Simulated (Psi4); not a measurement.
**doublet NO2F+: levels of theory compared**

We compute a comparison of 4 runs (U-wB97X/cc-pVTZ, UBHLYP/cc-pVTZ, UM06-2X/cc-pVTZ, UPBE0/cc-pVTZ) of doublet NO2F+. 

The results are computed with Psi4 1.11.

## 1. The molecule

NO2F+ has 4 atoms, charge +1, and is taken as a doublet. As SMILES of the parent species, `O=[N+]([O-])F`. Geometry: relaxed at PBE0-D4/def2-TZVP. That shape belongs to the parent species and isn't relaxed for this state.

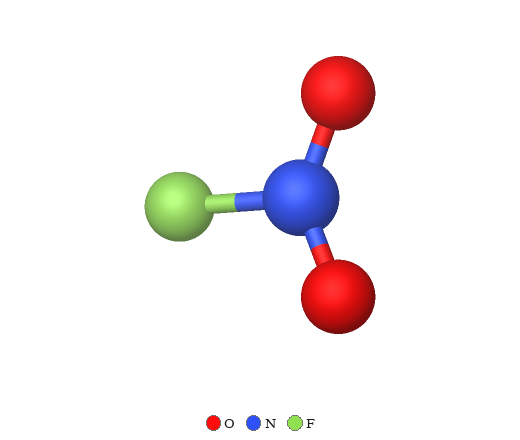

Viewed from a chosen angle; oxygen red, nitrogen blue, fluorine green.

## 2. Energy and forces at U-wB97X/cc-pVTZ (run 1)

fno2.dat

```
memory 1.6 GB

molecule system {
  1 2
  O      0.35581653     0.88803900     2.11696569
  N      0.15064897    -0.13568234     0.16845019
  O      0.90060568    -2.01951251    -0.71219998
  F     -1.40707118     1.26715585    -1.57321590
  units au
  symmetry c1
}

set globals {
  basis cc-pVTZ
  reference uks
  puream true
  e_convergence 1e-09
  d_convergence 1e-08
  scf_type pk
  dft_radial_points 99
  dft_spherical_points 590
  maxiter 100
}

result, w = gradient('wb97x', return_wfn=True)
oeprop(w, 'MULLIKEN_CHARGES', 'LOWDIN_CHARGES', 'DIPOLE', title='WB97X')
```

Run with:

```
$ psi4 -i fno2.dat -o fno2.out -n 1
```

fno2.out:

```text
[...]
  Running in c1 symmetry.
[...]
  Nuclear repulsion =  124.476506328331524
[...]
  Multiplicity = 2
[...]
  Nalpha       = 16
  Nbeta        = 15
[...]
    Number of basis functions: 120
[...]
   @UKS iter   1:  -304.23970438748586    3.99751e-01   5.95669e-03 ADIIS/DIIS
[...]
   @UKS iter  17:  -304.43608108383035   -1.36993e-11   9.05218e-09 DIIS
[...]
   @S^2 Observed:                7.715347783E-01
[...]
  @UKS Final Energy:  -304.43608108383035
   => Energetics <=
    Nuclear Repulsion Energy =            124.4765063283315243
    One-Electron Energy =                -655.0275893032080603
    Two-Electron Energy =                 250.6975858073066377
    DFT Exchange-Correlation Energy =     -24.5825839162604929
    Empirical Dispersion Energy =           0.0000000000000000
    VV10 Nonlocal Energy =                  0.0000000000000000
    Total Energy =                       -304.4360810838304019
[...]
  -Total Gradient:
     Atom            X                  Y                   Z
    ------   -----------------  -----------------  -----------------
       1       -0.011245212105     0.011100164608    -0.011191669302
       2        0.048247808372    -0.043452021015     0.053951236729
       3       -0.010806992475     0.008760407525    -0.013468783802
       4       -0.026192653581     0.023588794625    -0.029287483167
[...]
```

Wall time 66 s (1 thread of AMD EPYC 7R43 (Zen 3), shared host); peak memory 0.92 GiB.

## 3. Energy and forces at UBHLYP/cc-pVTZ (run 2)

input.json

```json
{
  "schema_name": "qcschema_input",
  "schema_version": 1,
  "molecule": {
    "schema_name": "qcschema_molecule",
    "schema_version": 2,
    "symbols": ["O", "N", "O", "F"],
    "geometry": [0.35581653, 0.888039, 2.11696569, 0.15064897, -0.13568234, 0.16845019, 0.90060568, -2.01951251, -0.71219998, -1.40707118, 1.26715585, -1.5732159],
    "molecular_charge": 1,
    "molecular_multiplicity": 2,
    "fix_symmetry": "c1"
  },
  "driver": "gradient",
  "model": {
    "method": "bhhlyp",
    "basis": "cc-pVTZ"
  },
  "keywords": {
    "reference": "uks",
    "puream": true,
    "e_convergence": 1e-09,
    "d_convergence": 1e-08,
    "scf_type": "pk",
    "dft_radial_points": 99,
    "dft_spherical_points": 590,
    "maxiter": 100,
    "scf_properties": ["WIBERG_LOWDIN_INDICES", "QUADRUPOLE", "DIPOLE"]
  }
}
```

Run with:

```
$ psi4 --qcschema input.json -n 1 --memory 1600MB
```

stdout:

```text
[...]
  Running in c1 symmetry.
[...]
  Nuclear repulsion =  124.476506328331524
[...]
  Multiplicity = 2
[...]
  Nalpha       = 16
  Nbeta        = 15
[...]
    Number of basis functions: 120
[...]
   @UKS iter   1:  -304.17564448345587    4.30340e-01   5.39883e-03 ADIIS/DIIS
[...]
   @UKS iter  21:  -304.33964874920457    3.01839e-11   3.75651e-09 DIIS
[...]
   @S^2 Observed:                7.988330833E-01
[...]
  @UKS Final Energy:  -304.33964874920457
   => Energetics <=
    Nuclear Repulsion Energy =            124.4765063283315243
    One-Electron Energy =                -654.8624466445537564
    Two-Electron Energy =                 243.6046301982541706
    DFT Exchange-Correlation Energy =     -17.5583386312365199
    Empirical Dispersion Energy =           0.0000000000000000
    VV10 Nonlocal Energy =                  0.0000000000000000
    Total Energy =                       -304.3396487492045139
[...]
  -Total Gradient:
     Atom            X                  Y                   Z
    ------   -----------------  -----------------  -----------------
       1       -0.014493358554     0.024074137152    -0.000528461032
       2        0.055905176330    -0.050353422862     0.062505827538
       3       -0.009526919481    -0.002436496313    -0.026326469709
       4       -0.031883996444     0.028714970722    -0.035649888787
[...]
```

The result, in JSON:

```text
{
 "driver": "gradient",
 "model": {
  "method": "bhhlyp",
  "basis": "cc-pVTZ"
 },
 "success": true,
 "return_result": [-0.014493358553750557, 0.024074137152015895, -0.0005284610322596195, 0.05590517633011634, -0.05035342286161434, 0.06250582753776825, -0.009526919480720375, -0.002436496313385772, -0.026326469708616268, -0.03188399644447877, 0.028714970722113972, -0.03564988878652721],
 "properties": {
  "calcinfo_nbasis": 120,
  "calcinfo_nmo": 120,
  "calcinfo_nalpha": 16,
  "calcinfo_nbeta": 15,
  "calcinfo_natom": 4,
  "nuclear_repulsion_energy": 124.47650632833152,
  "return_energy": -304.33964874920457,
  "return_gradient": [-0.014493358553750557, 0.024074137152015895, -0.0005284610322596195, 0.05590517633011634, -0.05035342286161434, 0.06250582753776825, -0.009526919480720375, -0.002436496313385772, -0.026326469708616268, -0.03188399644447877, 0.028714970722113972, -0.03564988878652721],
  "scf_one_electron_energy": -654.8624466445538,
  "scf_two_electron_energy": 243.60463019825417,
  "scf_xc_energy": -17.55833863123652,
  "scf_dipole_moment": [0.3547509305312249, -0.3194876830433201, 0.39663873609421285],
  "scf_total_energy": -304.33964874920457,
  "scf_total_gradient": [-0.014493358553750557, 0.024074137152015895, -0.0005284610322596195, 0.05590517633011634, -0.05035342286161434, 0.06250582753776825, -0.009526919480720375, -0.002436496313385772, -0.026326469708616268, -0.03188399644447877, 0.028714970722113972, -0.03564988878652721],
  "scf_iterations": 21
 }
}
```

Run time: 48 s. Hardware: 1 thread of AMD EPYC 7R43 (Zen 3), shared host; peak memory 0.73 GiB.

## 4. A single-point energy at UM06-2X/cc-pVTZ (run 3)

job.in

```
memory 1600 mb

molecule {
  1 2
  O
  N 1 R2
  O 2 R3 1 A3
  F 2 R4 3 A4 1 D4

  R2 = 1.169806
  R3 = 1.169804
  A3 = 135.58531
  R4 = 1.442224
  A4 = 112.20732
  D4 = 179.99855
  units angstrom
  symmetry c1
  no_reorient
  no_com
}

set basis cc-pVTZ
set reference uks
set puream true
set e_convergence 1e-09
set d_convergence 1e-08
set scf_type pk
set dft_radial_points 99
set dft_spherical_points 590
set maxiter 100

E, wfn = energy('m06-2x', return_wfn=True)
oeprop(wfn, 'DIPOLE', 'MAYER_INDICES', 'LOWDIN_CHARGES', title='M06-2X')
```

Run with:

```
$ psi4 -n 1 job.in job.out
```

job.out:

```text
[...]
  Running in c1 symmetry.
[...]
  Nuclear repulsion =  124.476518839972954
[...]
  Multiplicity = 2
[...]
  Nalpha       = 16
  Nbeta        = 15
[...]
    Number of basis functions: 120
[...]
   @UKS iter   1:  -304.21178406613132    4.66977e-01   5.44470e-03 ADIIS/DIIS
[...]
   @UKS iter  15:  -304.37936907178118   -1.91562e-11   9.02530e-09 DIIS
[...]
   @S^2 Observed:                7.781983035E-01
[...]
  @UKS Final Energy:  -304.37936907178118
   => Energetics <=
    Nuclear Repulsion Energy =            124.4765188399729539
    One-Electron Energy =                -654.6862732224209367
    Two-Electron Energy =                 242.1180660101028934
    DFT Exchange-Correlation Energy =     -16.2876806994361338
    Empirical Dispersion Energy =           0.0000000000000000
    VV10 Nonlocal Energy =                  0.0000000000000000
    Total Energy =                       -304.3793690717811842
[...]
 Multipole Moments:
 ------------------------------------------------------------------------------------
     Multipole            Electronic (a.u.)      Nuclear  (a.u.)        Total (a.u.)
 ------------------------------------------------------------------------------------
 L = 1.  Multiply by 2.5417464519 to convert [e a0] to [Debye]
 Dipole X            :         -0.0000054            0.0000226            0.0000172
 Dipole Y            :          0.5319394           -1.0866675           -0.5547281
 Dipole Z            :          0.2171404           -0.4436242           -0.2264838
 Magnitude           :                                                    0.5991812
[...]
```

It took 67 s on 1 thread of AMD EPYC 7R43 (Zen 3), shared host; peak memory 0.74 GiB.

## 5. Energy and gradient at UPBE0/cc-pVTZ (run 4)

input.dat

```
memory 1600 mb

molecule {
  1 2
  O      0.188290     0.469930     1.120250
  N      0.079720    -0.071800     0.089140
  O      0.476580    -1.068680    -0.376880
  F     -0.744590     0.670550    -0.832510
  symmetry c1
}

set {
  reference            uks
  puream               true
  e_convergence        1e-09
  d_convergence        1e-08
  scf_type             pk
  dft_radial_points    99
  dft_spherical_points 590
  maxiter              100
}

e, wfn = gradient("pbe0/cc-pVTZ", return_wfn=True)
oeprop(wfn, "MAYER_INDICES", "QUADRUPOLE", "MULLIKEN_CHARGES", title="PBE0")
```

Run with:

```
$ psi4 input.dat output.dat -n 1
```

output.dat:

```text
[...]
  Running in c1 symmetry.
[...]
  Nuclear repulsion =  124.476506262533732
[...]
  Multiplicity = 2
[...]
  Nalpha       = 16
  Nbeta        = 15
[...]
    Number of basis functions: 120
[...]
   @UKS iter   1:  -304.09844056975686    4.75149e-01   4.67773e-03 ADIIS/DIIS
[...]
   @UKS iter  15:  -304.21322619115085   -1.01181e-11   9.24258e-09 DIIS
[...]
   @S^2 Observed:                7.694950591E-01
[...]
  @UKS Final Energy:  -304.21322619115085
   => Energetics <=
    Nuclear Repulsion Energy =            124.4765062625337322
    One-Electron Energy =                -654.9797681089260095
    Two-Electron Energy =                 251.8227625267270184
    DFT Exchange-Correlation Energy =     -25.5327268714855471
    Empirical Dispersion Energy =           0.0000000000000000
    VV10 Nonlocal Energy =                  0.0000000000000000
    Total Energy =                       -304.2132261911507953
[...]
  -Total Gradient:
     Atom            X                  Y                   Z
    ------   -----------------  -----------------  -----------------
       1       -0.010404277908     0.008625673220    -0.012694269876
       2        0.045315061678    -0.040811681949     0.050671081040
       3       -0.010740500860     0.010418404975    -0.010950632198
       4       -0.024170428218     0.021767735251    -0.027026340059
[...]
  Mulliken Charges: (a.u.)
   Center  Symbol    Alpha    Beta     Spin     Total
       1     O     4.16750  3.65182  0.51568  0.18067
       2     N     3.14039  3.25249 -0.11210  0.60712
       3     O     4.16750  3.65184  0.51566  0.18067
       4     F     4.52461  4.44385  0.08076  0.03154
   Total alpha = 16.00000, Total beta = 15.00000, Total charge =  1.00000
  Mayer Bond Indices:
  Total Bond Index:
  Irrep: 1 Size: 4 x 4
[...]
```

Wall time 48 s (1 thread of AMD EPYC 7R43 (Zen 3), shared host); peak memory 0.74 GiB.

## 6. All runs side by side

| run | level | task | energy (Eh) | HOMO energy (eV) | LUMO energy (eV) | ⟨S²⟩ | wall time |
| --- | --- | --- | --- | --- | --- | --- | --- |
| 1 | U-wB97X/cc-pVTZ | gradient | -304.436081 | -22.00 | -14.23 | 0.772 | 66 s |
| 2 | UBHLYP/cc-pVTZ | gradient | -304.339649 | -20.65 | -15.18 | 0.799 | 48 s |
| 3 | UM06-2X/cc-pVTZ | energy | -304.379369 | -21.03 | -15.70 | 0.778 | 67 s |
| 4 | UPBE0/cc-pVTZ | gradient | -304.213226 | -19.74 | -16.41 | 0.769 | 48 s |

## 7. Outcome

| quantity | value |
| --- | --- |
| run 4: total energy | -304.21323 Eh |
| run 4: HOMO energy (highest over α and β) | -19.74 eV |
| run 4: LUMO energy (lowest over α and β) | -16.41 eV |
| run 4: ⟨S²⟩ | 0.769 |
| run 4: largest force on an atom | 4.077 eV/Å |

Totals of different functionals can't be ranked against each other. All runs together took 3.8 min, the longest 67 s.
